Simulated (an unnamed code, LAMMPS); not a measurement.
# A frame of liquid Na2CO3 from 1100 K (108 atoms): where an added charge goes, part 2 of 3

Does an extra electron or hole in a frame of liquid Na2CO3 from 1100 K (108 atoms) stay spread out, or do the atoms trap it?

unnamed code; Kohn-Sham DFT, r2SCAN, PAW (set soft_2), plane waves.

The cell: 18 C, 54 O and 36 Na. The network of bonds at the start is that of the classical potential that made the cell. Only the Γ point is sampled, in a cell whose shortest periodic width is 12 Å. The liquid is relaxed first.

So far. Step 2 (Single point at the start): The r.m.s. force at the start is 2.5 eV/Å. Step 3 (Relaxation): The relaxation converged after 44 steps, 25.1 eV below its start, with a largest force component of 0.031 eV/Å.

### 4. Single point at the relaxed geometry

One more single point at the end of the walk gives the fuller output and checks the residual forces.

File input.yaml:

```yaml
crystal:
  lattice:
    - [11.6842, 0.0, 0.0]
    - [0.0, 11.6842, 0.0]
    - [0.0, 0.0, 11.6842]
  atoms:
    - { symbol: C, position: [0.75338, 0.59059, 0.26839] }
    - { symbol: O, position: [0.77288, 0.49835, 0.20882] }
    - { symbol: O, position: [0.66873, 0.59323, 0.33832] }
    - { symbol: O, position: [0.82191, 0.6767, 0.25897] }
    - { symbol: C, position: [0.68753, 0.2566, 0.49598] }
    - { symbol: O, position: [0.77917, 0.29284, 0.54677] }
    [... 96 atom lines left out ...]
    - { symbol: Na, position: [0.72842, 0.48352, 0.01003] }
    - { symbol: Na, position: [0.77096, 0.12999, 0.00613] }
    - { symbol: Na, position: [0.81701, 0.30704, 0.19589] }
    - { symbol: Na, position: [0.73654, 0.49503, 0.50253] }
    - { symbol: Na, position: [0.10889, 0.08495, 0.29236] }
    - { symbol: Na, position: [0.21459, 0.06414, 0.5887] }
kpoints:
  mp_grid: { grid: [1, 1, 1] }
hamiltonian:
  xc: r2scan
scf:
  occupations: { method: fixed }
output:
  forces: true
  stress: true
  populations: true
  dos:
    method: { smearing: { sigma: 0.1 } }
    de: 0.1
    projected: { site_lists: { C: [C], Na: [Na], O: [O] } }
  eigenvalues: true
  write_density: true
  write_potential: true
  volumetric_format: npy
```

Command:

```bash
$ dft run input.yaml --threads 8 --pin off --max-ram 15872MiB --backend cpu --events-out ev --progress --plain --runs-dir out
```

Numbers of over 12 decimals in the logs are rounded to 6 here.

Output:

```text
[...]
Crystal: 108 atoms, lattice volume = 1595.133 Å³
Basis set: ecut = 500 eV, 40483 PW (Γ), exchange–correlation on 360×360×360 points (64 copies of the dense FFT grid, shifted against one another)
Bands: 468, of which v1, the nominal top of the filled ones, is band 360 counted from 1 (359 counted from 0)
Symmetry: 1 space group operations
[...]
k-points: 1
[...]
SCF iter   1: F=—  HF=-88876.250208 eV  |F-HF|=—  |Δ(HF+E_count)|=         —  Δρ=9.76e-3  dr2=1.13e0  dr2_τ=8.75e0  ethr=1.77e-3  ⟨swp⟩=5.0  Hψ=1422  notcnv=0  defer=106
[...]
SCF iter  10: F=-88877.657292 eV  HF=-88877.657292 eV  |F-HF|=3.69e-8  |Δ(HF+E_count)|=   9.53e-8  Δρ=1.05e-6  dr2=1.91e-8  dr2_τ=2.01e-9  ethr=1.39e-11  ⟨swp⟩=9.0  Hψ=2881  notcnv=0
SCF 1 converged in 10 iterations: F = -88877.657292 eV  dr2 = 1.91e-8
[...]
WARN: The input density's exchange-correlation potential varies sharply where the density is thin. Do not read a vacuum level from v_tot or v_xc, or from such a field of the output density. On a cell that repeats whose density bears no net charge and no dipole along the vacuum's axis use v_es (v_loc + v_h of the components); [...]
SCF converged after 10 iterations
Free energy (F): -88877.657292 eV
[...]
Internal energy: -88877.657292 eV  (E = F + TS)
E sigma→0 (E₀):  -88877.657292 eV
Fermi energy:    1.707394 eV
[...]
--- Forces (eV/Å), atoms counted from 1 ---
  atom   1  C      0.00378835    -0.01354637    -0.00978601
  atom   2  O     -0.00255707     0.00863185     0.00872246
  atom   3  O     -0.00347045     0.00343940     0.00977951
  atom   4  O      0.00097334     0.00067663     0.00029631
  atom   5  C      0.00597658     0.00006908     0.00105855
  atom   6  O     -0.00159842    -0.00263139     0.00363196
  atom   7  O      0.00218238    -0.00193723    -0.00018541
  atom   8  O     -0.00490595     0.00890838    -0.00255082
  atom   9  C      0.00854864     0.00561745     0.00493711
  atom  10  O     -0.00217857    -0.00278363    -0.00149009
  atom  11  O     -0.00223538    -0.00677355    -0.00278670
  atom  12  O     -0.00179225    -0.00650335    -0.00289809
  atom  13  C     -0.01374839     0.01453011     0.00611570
  atom  14  O     -0.00443455    -0.00341891    -0.00499870
[...]
atom 107  Na    -0.00445665     0.00579234    -0.00293474
  atom 108  Na     0.00042568     0.00394970     0.00288436
  max |Σ_I F_I| component: 4.91e-4 eV/Å
--- Stress (GPa, compression-positive) ---
       -2.270151       0.245598       0.232125
        0.245597      -2.428887      -0.330150
        0.232125      -0.330150      -1.518153
  P = ⅓ Tr σ = -2.0724 GPa (-20.724 kbar)
--- Band table (eV) ---
[...]
--- Löwdin populations: 108 sites ---
  site symbol       q [e]
     0      C      3.2903
     1      O      6.7064
     2      O      6.6639
[...]
107     Na      8.1953
  spilling = 0.006318 (of n_electrons = 720.000000)
```

Elapsed: 38 s, on 8 threads of AMD EPYC 7B13 (Zen 3), shared host; peak memory 4.8 GiB; 4.6 min of CPU time.

The program notes that the exchange-correlation potential is rough where the density is thin.

Numbers from this run:

```
free energy                                      : -88877.6573 eV
free energy per atom                             : -822.9413 eV/atom
SCF cycles                                       : 10
pressure                                         : -2.072 GPa
r.m.s. force component                           : 0.00595 eV/Å
longest force                                    : 0.04247 eV/Å
Fermi energy                                     : 1.707 eV
gap (highest filled to lowest empty level) : 3.714 eV
spilling of the projection                       : 0.006318
```

Löwdin charges by element and coordination (they lack the spilled electrons, 0.042 e an atom on average):

```
element  coordination  atoms  mean charge (e)  spread   least    most
      C           all     18            0.697  0.0157   0.666   0.723
     Na           all     36            0.801  0.0118   0.780    0.83
     Na             4      5            0.815  0.0068   0.803   0.821
     Na             5     16            0.803  0.0078   0.790   0.819
     Na             6     14            0.795  0.0121   0.780    0.83
     Na             7      1            0.784       0   0.784   0.784
      O           all     54           -0.682  0.0159  -0.722  -0.645
      O             4     29           -0.678  0.0125  -0.704  -0.650
      O             5     21           -0.686   0.017  -0.716  -0.645
      O             6      4           -0.693  0.0211  -0.722  -0.669
```

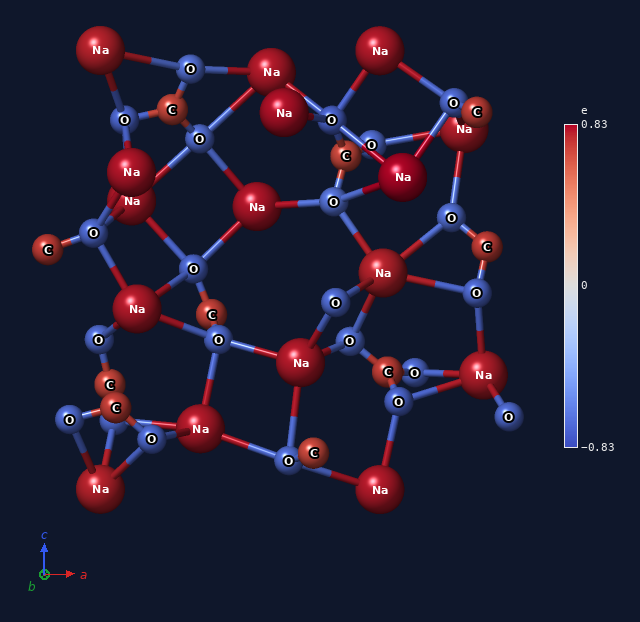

Atoms coloured by Löwdin charge. Drawn is a slice 4 Å thick, seen along the normal of the ac plane.

States in the cell by windows of 1 eV, zero at the Fermi level; the larger projections on atomic orbitals stand beside the total:

```
from (eV)  to (eV)  total   O p   C p  O s
      -14       -9    0.0   0.0   0.0  0.0
       -9       -8    8.6   4.8   0.0  2.3
       -8       -7   27.4  15.2   0.1  7.8
       -7       -6   46.6  30.8   9.1  5.1
       -6       -5   61.4  39.1  15.8  5.3
       -5       -3    0.0   0.0   0.0  0.0
       -3       -2   47.6  44.7   0.1  0.2
       -2       -1   96.4  94.1   0.1  0.1
       -1        0   34.1  33.7   0.0  0.0
        0        1    1.9   1.9   0.0  0.0
        1        3    0.0   0.0   0.0  0.0
        3        4    2.0   0.0   0.0  0.4
        4        5    4.7   0.2   0.1  0.4
```

With fixed occupations the program's Fermi level is the highest filled level; weight inside the gap is the broadening of levels at its edges.

Between -26 and -14 eV lie 324 more states.

The stored curve holds about 648 of the 720 electrons; the rest, give or take the few that broadening carries across the Fermi level, lie in deeper levels below its range.

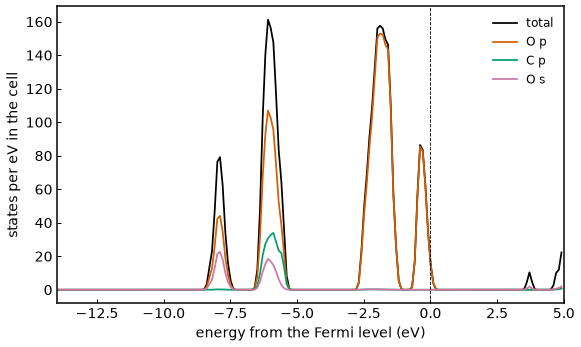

Total and projected density of states, with the broadening of the input.

The levels nearest the highest filled one (over half full), pooled over k-points and spins:

```
level less the highest filled one (eV)  occupation
                                -0.236           2
                                -0.203           2
                                -0.179           2
                                -0.144           2
                                -0.115           2
                                     0           2
                                  3.71           0
                                  4.74           0
                                  4.92           0
                                  4.96           0
                                  5.04           0
                                  5.21           0
```

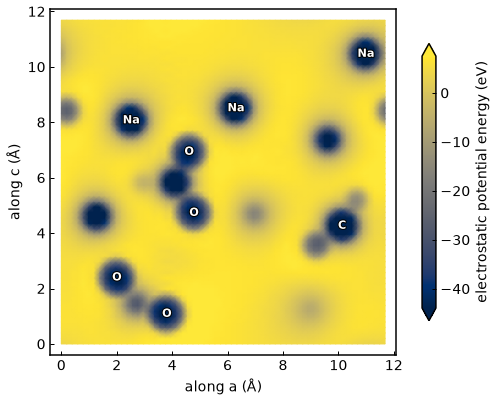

Electrostatic potential energy in the ac plane at fractional y = 0.063, with atoms of O and C and Na within 0.2 Å of it. With pseudopotentials it is smooth inside the atoms' cores, unlike the true potential. The map starts off the cell's origin, so that atoms lie inside it.

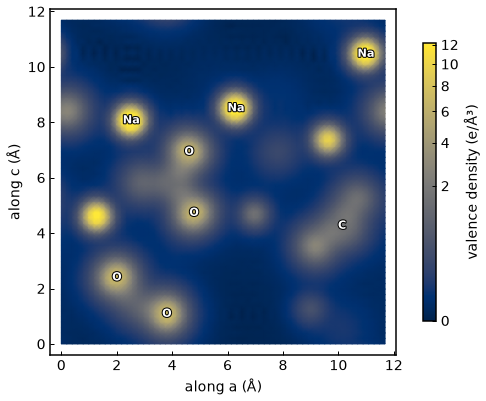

Valence density in the ac plane at fractional y = 0.063, with atoms of O and C and Na within 0.2 Å of it. It is the smooth field of the valence electrons, not physical close to the nuclei. The map starts off the cell's origin, so that atoms lie inside it. The colour scale is stretched toward low values.

Filled and empty levels are parted by 3.71 eV (at Γ alone); a semilocal functional tends to put such gaps too low. In a disordered cell it changes from sample to sample and from frame to frame. Mean Löwdin charges: C +0.70, Na +0.80, O -0.68 e (they miss 0.63 % of the electrons, so they add up to more than the cell's charge).

### 5. An extra electron, atoms held

The electron count changes by one with the atoms held: a vertical process, on a uniform background, with spin and a narrow Fermi–Dirac smearing. Its energy against the neutral cell hangs on the program's zero of potential.

input.yaml, the sections that differ from step 4:

```yaml
crystal:
  lattice:
    - [11.6842, 0.0, 0.0]
    - [0.0, 11.6842, 0.0]
    - [0.0, 0.0, 11.6842]
  atoms:
    [... the 108 atom lines of step 4 ...]
total_charge: -1
scf:
  occupations: { method: fermi_dirac, width: 0.01 }
  lower_state_search: "off"
magnetization:
  spin_polarized: true
  initial_magnetization: 1
# kpoints, hamiltonian, output: as in step 4
```

Output:

```text
[...]
Crystal: 108 atoms, lattice volume = 1595.133 Å³
Basis set: ecut = 500 eV, 40483 PW (Γ), exchange–correlation on 360×360×360 points (64 copies of the dense FFT grid, shifted against one another)
Bands: 469, of which v1, the nominal top of the filled ones, is band 361 counted from 1 (360 counted from 0)
Symmetry: 1 space group operations
[...]
k-points: 1
[...]
Starting moments: Σ|m| = 1 μB on 108 of 108 sites
[...]
SCF iter   1: F=-88830.142927 eV  HF=-88910.786857 eV  |F-HF|=8.06e1  |Δ(HF+E_count)|=         —  Δρ=4.59e-2 (↑4.49e-2 ↓4.59e-2)  dr2=1.17e2  dr2_τ=1.86e0  dr2_m=9.20e-3  M=1.000 μB ∫|m|=1.005 μB  β_m=1.00  ethr=3.10e-3  ⟨swp⟩=6.0  Hψ=3518  notcnv=0  defer=6
[...]
spin=Collinear: Resta preconditioning applied to the charge; magnetization (m = ρ↑ − ρ↓) channel mixes plain (no charge-response kernel on spin).
SCF iter   2: F=-88857.420713 eV  HF=-88886.237786 eV  |F-HF|=2.88e1  |Δ(HF+E_count)|=         —  Δρ=2.92e-2 (↑2.91e-2 ↓2.92e-2)  dr2=5.04e1  dr2_τ=4.87e-1  dr2_m=1.45e-4  M=0.996 μB ∫|m|=1.021 μB  β_m=0.30  ethr=3.10e-3  ⟨swp⟩=2.0  Hψ=1822  notcnv=0  defer=204
[...]
SCF iter   7: F=-88872.331616 eV  HF=-88872.316793 eV  |F-HF|=1.48e-2  |Δ(HF+E_count)|=   4.38e-2  Δρ=6.75e-4 (↑6.70e-4 ↓6.75e-4)  dr2=1.75e-2  dr2_τ=5.07e-4  dr2_m=1.42e-4  M=0.997 μB ∫|m|=1.027 μB  β_m=1.20  ethr=8.16e-6  ⟨swp⟩=3.0  Hψ=1052  notcnv=0  defer=204
[...]
spin-set hold released at iteration 7 (site moments contracting): the magnetisation degrees of freedom join the quasi-Newton model from the next iteration; the mixer history was flushed
SCF iter   8: F=-88872.333428 eV  HF=-88872.323403 eV  |F-HF|=1.00e-2  |Δ(HF+E_count)|=   6.61e-3  Δρ=4.92e-4 (↑4.92e-4 ↓4.79e-4)  dr2=1.24e-2  dr2_τ=2.32e-4  dr2_m=1.25e-5  M=0.998 μB ∫|m|=1.035 μB  β_m=1.20  ethr=2.42e-6  ⟨swp⟩=3.5  Hψ=1171  notcnv=0  defer=204  κ⁻¹=1.0e0(r=1)
SCF iter   9: F=-88872.333802 eV  HF=-88872.328413 eV  |F-HF|=5.39e-3  |Δ(HF+E_count)|=   5.01e-3  Δρ=2.72e-4 (↑2.64e-4 ↓2.72e-4)  dr2=6.62e-3  dr2_τ=7.30e-5  dr2_m=4.55e-6  M=1.000 μB ∫|m|=1.038 μB  β_m=1.05  ethr=1.72e-6  ⟨swp⟩=4.0  Hψ=1399  notcnv=0  defer=204  κ⁻¹=1.4e-1(r=2)
[...]
SCF iter  18: F=-88872.336109 eV  HF=-88872.336109 eV  |F-HF|=6.26e-8  |Δ(HF+E_count)|=   5.16e-7  Δρ=1.37e-6 (↑1.33e-6 ↓1.37e-6)  dr2=1.17e-7  dr2_τ=1.76e-9  dr2_m=9.29e-10  M=0.998 μB ∫|m|=1.037 μB  β_m=1.20  ethr=1.39e-11  ⟨swp⟩=20.5  Hψ=8257  notcnv=0  κ⁻¹=3.8e-5(r=8)
SCF iter  19: F=-88872.336109 eV  HF=-88872.336109 eV  |F-HF|=2.83e-8  |Δ(HF+E_count)|=   4.85e-9  Δρ=6.44e-7 (↑6.44e-7 ↓6.09e-7)  dr2=3.29e-8  dr2_τ=4.19e-10  dr2_m=5.55e-10  M=0.998 μB ∫|m|=1.037 μB  ethr=1.39e-11  ⟨swp⟩=9.0  Hψ=5612  notcnv=0
SCF 1 converged in 19 iterations: F = -88872.336109 eV  dr2 = 3.29e-8
[...]
this state was not tested for a lower state beside it, because the mixer in use, unlike msr1, does not test its closes by its own steps (another_mixer; see scf.mixing.algorithm and scf.lower_state_search)
SCF converged after 19 iterations
Magnetization: 0.9977 μB (360.9989 up, 360.0011 down)
Absolute magnetization: 1.0393 μB (∫|ρ↑−ρ↓|, with the PAW one-centre terms)
[...]
Per-site moments (μB) at R_I (Å): [(0.000176774, 0.529355), (0.0009255, 0.537504), (0.000429404, 0.529355), (0.000534921, 0.532357), (0.000298698, 0.532304), [...]
Free energy (F): -88872.336109 eV
[...]
Internal energy: -88872.335934 eV  (E = F + TS)
E sigma→0 (E₀):  -88872.336022 eV
Entropy (-TS):   -0.000175 eV (-0.002 meV/atom)
Fermi energy:    5.305379 eV
[...]
Σ components = -88872.336109   (vs F -88872.336109, Δ=0.00e0)
--- Forces (eV/Å), atoms counted from 1 ---
  atom   1  C      0.00209729    -0.05036571    -0.04594669
  atom   2  O      0.00378344     0.05756112     0.03964698
  atom   3  O     -0.01141727     0.01374241     0.02047547
  atom   4  O      0.02434687     0.00547970     0.01607657
[...]
atom 108  Na     0.00461239     0.03495396     0.07945748
  max |Σ_I F_I| component: 4.66e-4 eV/Å
--- Stress (GPa, compression-positive) ---
       -2.387143       0.223918       0.251310
        0.223918      -2.521501      -0.319611
        0.251310      -0.319612      -1.630874
  P = ⅓ Tr σ = -2.1798 GPa (-21.798 kbar)
--- Band table (eV) ---
[...]
--- Löwdin populations: 108 sites ---
  site symbol       q [e]    m [muB]
     0      C      3.2917     0.0007
     1      O      6.7070     0.0023
     2      O      6.6665     0.0015
[...]
107     Na      8.2327     0.0377
  spilling = 0.006399 (of n_electrons = 721.000000)
```

Elapsed: 2.1 min, on 8 threads; peak memory 7.1 GiB.

The program notes that the stability of the SCF solution was not settled.

An extra electron, atoms held: the energy stands 5.32 eV above that of the reference, with a moment of 1.00 μB.

The levels nearest the highest filled one (over half full), pooled over k-points and spins:

```
level less the highest filled one (eV)  occupation
                                 -3.64           1
                                 -3.61           1
                                 -3.60           1
                                     0       0.999
                                 0.136       0.001
                                 0.876           0
                                  1.18           0
                                  1.24           0
```

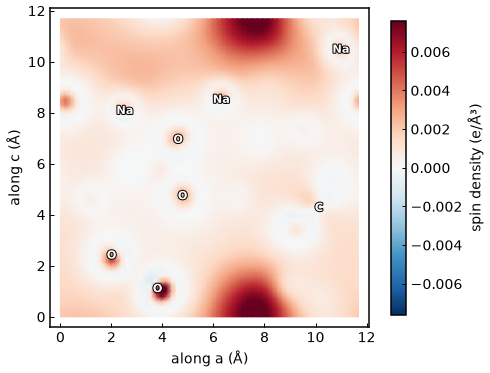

Spin density in the ac plane at fractional y = 0.063, with atoms of O and C and Na within 0.2 Å of it. The map starts off the cell's origin, so that atoms lie inside it.

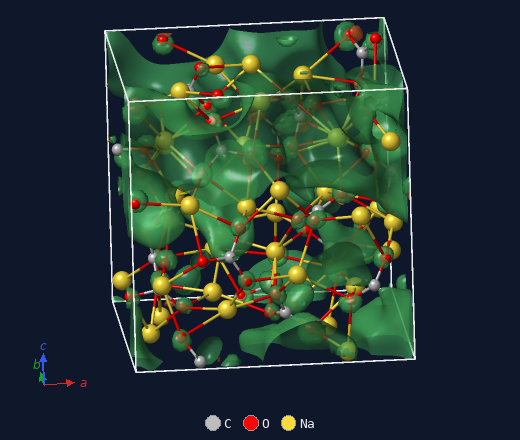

Surfaces of spin density = ±0.0011 e/Å³, which hold about 50 % of the integral of its size. The two colours are the two signs.

### 6. An extra electron, atoms relaxed

The atoms now respond to the charge; the energy gained comes from screening by the atoms, from trapping if the charge localises, and from any strain left in the reference.

input.yaml, the sections that differ from step 5:

```yaml
output:
  forces: true
relax:
  f_tol: 0.05
  max_steps: 90
# crystal, total_charge, kpoints, hamiltonian, scf, magnetization: as in step 5
```

Output:

```text
[...]
Crystal: 108 atoms, lattice volume = 1595.133 Å³
Basis set: ecut = 500 eV, 40483 PW (Γ), exchange–correlation on 360×360×360 points (64 copies of the dense FFT grid, shifted against one another)
Bands: 469, of which v1, the nominal top of the filled ones, is band 361 counted from 1 (360 counted from 0)
Symmetry: 1 space group operations
[...]
k-points: 1
[...]
Starting moments: Σ|m| = 1 μB on 108 of 108 sites
[...]
SCF iter   1: F=-88830.142927 eV  HF=-88910.786857 eV  |F-HF|=8.06e1  |Δ(HF+E_count)|=         —  Δρ=4.59e-2 (↑4.49e-2 ↓4.59e-2)  dr2=1.17e2  dr2_τ=1.86e0  dr2_m=9.20e-3  M=1.000 μB ∫|m|=1.005 μB  β_m=1.00  ethr=3.10e-3  ⟨swp⟩=6.0  Hψ=3518  notcnv=0  defer=6
[...]
SCF iter  15: F=-88872.336106 eV  HF=-88872.336107 eV  |F-HF|=9.14e-7  |Δ(HF+E_count)|=   4.32e-6  Δρ=1.12e-5 (↑1.12e-5 ↓1.09e-5)  dr2=9.03e-6  dr2_τ=1.19e-7  dr2_m=3.72e-8  M=0.998 μB ∫|m|=1.037 μB  ethr=3.47e-9  ⟨swp⟩=1.5  Hψ=2365  notcnv=0
SCF 1 converged in 15 iterations: F = -88872.336106 eV  dr2 = 9.03e-6
[...]
relax step   1: F+E_penalty+E_count = -88872.33610612 eV  Δ(F+E_penalty+E_count) = +0.000e0 eV  max|allowed force component| = 2.733e-1 eV/Å  Δτ_max = 0.0000 Å  (15 SCF iters, dr2 threshold 6.25e-5 eV, accepted)
[...]
relax step   2: F+E_penalty+E_count = -88872.40709695 eV  Δ(F+E_penalty+E_count) = -7.099e-2 eV  max|allowed force component| = 1.717e-1 eV/Å  Δτ_max = 0.0589 Å  (10 SCF iters, dr2 threshold 4.67e-6 eV, accepted)
[...]
relax step   3: F+E_penalty+E_count = -88872.47534254 eV  Δ(F+E_penalty+E_count) = -6.825e-2 eV  max|allowed force component| = 5.770e-1 eV/Å  Δτ_max = 0.1939 Å  (14 SCF iters, accepted)
[...]
relax step   4: F+E_penalty+E_count = -88872.50132081 eV  Δ(F+E_penalty+E_count) = -2.598e-2 eV  max|allowed force component| = 2.399e-1 eV/Å  Δτ_max = 0.2000 Å  (9 SCF iters, dr2 threshold 1.00e-4 eV, accepted)
[...]
relax step   5: F+E_penalty+E_count = -88872.46071585 eV  Δ(F+E_penalty+E_count) = +4.060e-2 eV  max|allowed force component| = 3.442e-1 eV/Å  Δτ_max = 0.2000 Å  (10 SCF iters, dr2 threshold 9.95e-6 eV, rejected (line search))
[...]
relax step   6: F+E_penalty+E_count = -88872.59166914 eV  Δ(F+E_penalty+E_count) = -9.035e-2 eV  max|allowed force component| = 4.633e-2 eV/Å  Δτ_max = 0.1000 Å  (12 SCF iters, accepted)
[...]
SCF iter   2: F=-88872.591669 eV  HF=-88872.591669 eV  |F-HF|=7.99e-9  |Δ(HF+E_count)|=   1.47e-7  Δρ=4.03e-7 (↑3.94e-7 ↓4.03e-7)  dr2=1.06e-8  dr2_τ=1.83e-10  dr2_m=7.28e-11  M=1.000 μB ∫|m|=1.029 μB  ethr=2.66e-12  ⟨swp⟩=3.0  Hψ=1897  notcnv=0
SCF 7 converged in 2 iterations: F = -88872.591669 eV  dr2 = 1.06e-8
SCF converged after 2 iterations
Stability not checked: this state was not tested for a lower state beside it, because the mixer in use, unlike msr1, does not test its closes by its own steps (another_mixer; see scf.mixing.algorithm and scf.lower_state_search)
Magnetization: 1.0000 μB (361.0000 up, 360.0000 down)
Absolute magnetization: 1.0310 μB (∫|ρ↑−ρ↓|, with the PAW one-centre terms)
[...]
Per-site moments (μB) at R_I (Å): [(4.355279173004586e-5, 0.529337), (0.000310475, 0.536148), (6.819458493216491e-5, 0.529337), (9.72681384625361e-5, 0.532952), (0.000200106, 0.532350), [...]
Free energy (F): -88872.591669 eV
[...]
Internal energy: -88872.591669 eV  (E = F + TS)
E sigma→0 (E₀):  -88872.591669 eV
Fermi energy:    4.943286 eV
[...]
--- Forces (eV/Å), atoms counted from 1 ---
  atom   1  C      0.01971097     0.02693317    -0.00322450
  atom   2  O     -0.00087431    -0.01322108    -0.00102538
  atom   3  O     -0.01080354     0.00988873    -0.00399194
  atom   4  O     -0.01972221    -0.01945873     0.00422264
  atom   5  C      0.03139603    -0.02121520    -0.00407546
  atom   6  O     -0.01823817    -0.01650382     0.01448726
  atom   7  O      0.00564858     0.00959011     0.00887508
  atom   8  O     -0.00416050    -0.00702107    -0.00603550
  atom   9  C      0.02095972     0.04392067     0.02312046
  atom  10  O     -0.01400431    -0.03815030    -0.00736334
  atom  11  O     -0.02374750    -0.01554433    -0.01121178
  atom  12  O     -0.01087932    -0.00312692    -0.00847254
  atom  13  C     -0.00869698     0.01128691     0.00138348
  atom  14  O      0.00461089     0.01889930     0.02404596
[...]
atom 107  Na    -0.00804185    -0.01085940    -0.01162088
  atom 108  Na     0.00120019    -0.00128404    -0.00631144
  max |Σ_I F_I| component: 3.08e-4 eV/Å
--- Relaxed structure (6 steps of the walk, 5 accepted, 0 SCFs on fresh bases) ---
  F+E_penalty+E_count = -88872.59166914 eV   max|allowed force component| = 4.633e-2 eV/Å
  atoms:
    - { symbol: C, position: [0.755773, 0.591274, 0.267749] }
    - { symbol: O, position: [0.777640, 0.501159, 0.206303] }
    - { symbol: O, position: [0.671605, 0.590178, 0.338294] }
    - { symbol: O, position: [0.821621, 0.679732, 0.259592] }
[...]
- { symbol: Na, position: [0.215327, 0.063353, 0.592925] }
```

Wall time 7.3 min (8 threads); peak memory 6.9 GiB.

The relaxation converged after 6 steps, 0.256 eV below its start, with a largest force component of 0.046 eV/Å.

An extra electron, atoms relaxed: the energy stands 5.07 eV above that of the reference, with a moment of 1.00 μB.

(Part 2 of 3 ends here.)

[Logs are printed without paths, hosts, clocks, repeated set-up lines and the standing remarks that a program may print on its own settings, such as how far it seeks lower states.]

[Hosts, paths, dates, database ids (printed as entryN), source tags and the programs' standing remarks are cut or masked in the printed files.]
